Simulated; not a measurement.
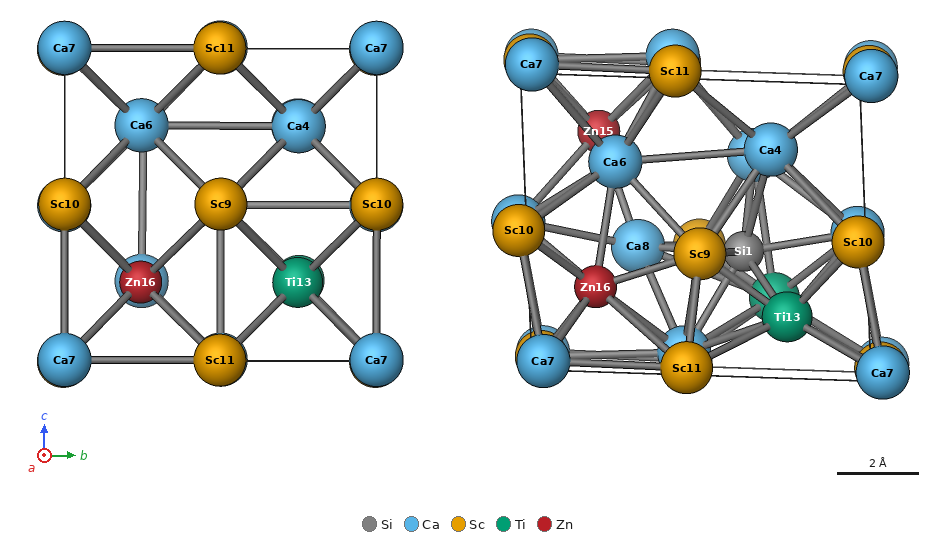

Two geometries of solid Ca$_{7}$Sc$_{4}$Ti$_{2}$Zn$_{2}$Si (a generated structure, set up in P1) (coarse preliminary run), drawn at one scale. One is the start of a relaxation, the other its converged end. The picture is a ball-and-stick view of the cell of the calculation (origin shifted), seen along the a axis.

Level of theory: DFT r2SCAN, scalar-relativistic, plane waves, PAW. Set-up: plane-wave cutoff 500 eV; k-point mesh 2 × 2 × 2; occupations gaussian; smearing width 0.1 eV; mesh shifted by (0.5, 0.5, 0.5); no spin polarisation; cell and atoms relaxed; force threshold 0.04 eV/Å; at most 50 steps.

**Which geometry has the lower energy?**

The right one is the relaxed one. Case: elements placed on the bcc lattice with unlike neighbours. The largest move relative to the cell is that of the Si atom, 1.41 Å roughly along [0 3 −2]. Largest moves by element: Si 1.41 Å, Ca 1.29 Å, Sc 1.09 Å, Ti 0.48 Å, Zn 0.46 Å. The volume changes by −7.5 %, with a 7.800 → 7.000 Å (−10.3 %), b 7.800 → 8.484 Å (+8.8 %), c 7.800 → 7.420 Å (−4.9 %), α 90.0° → 94.2°, β 90.0° → 93.5°, γ 90.0° → 89.8°. Near-neighbour distances that change, for instance: Ca–Sc 5.519 → 3.500 Å, Si–Zn 3.379 → 5.114 Å, Sc–Zn 3.350 → 4.564 Å, Sc–Si 3.881 → 2.688 Å. New bonds form, among them: Ca–Ti (3.90 → 3.23 Å), Sc–Sc (3.90 → 3.07 Å), Ti–Ti (3.93 → 2.90 Å). Among the angles between lasting bonds that change: Ca–Si–Ca 178.6° → 115.1°, Si–Ca–Sc 110.7° → 172.5°, Si–Ca–Ca 71.2° → 123.3°. The space group stays P1 (No. 1). The energy falls by 293 meV per atom in 18 accepted moves (19 points after the start). The largest force component goes from 1.1 to 0.027 eV/Å. Pressure: −4.13 GPa at the start and 0.00 GPa at the end. The SCF was repeated once at an unchanged geometry on a basis and grid sized afresh for the cell, which shifted the energy by 0.1 meV per atom at most.

Limits of the set-up: the k-point mesh is coarse for a cell with partly filled bands.

The r2SCAN cell relaxation behind this (16 atoms in its input) needed 13 min of wall time on 4 threads of Intel Xeon Platinum 8488C (Sapphire Rapids), with a peak memory of 2.2 GiB. Command: `dft run input.yaml --threads 4 --pin off --max-ram 9216MiB --backend cpu --events-out ev --progress --plain --runs-dir out`. The host was shared, and the program was a development build.
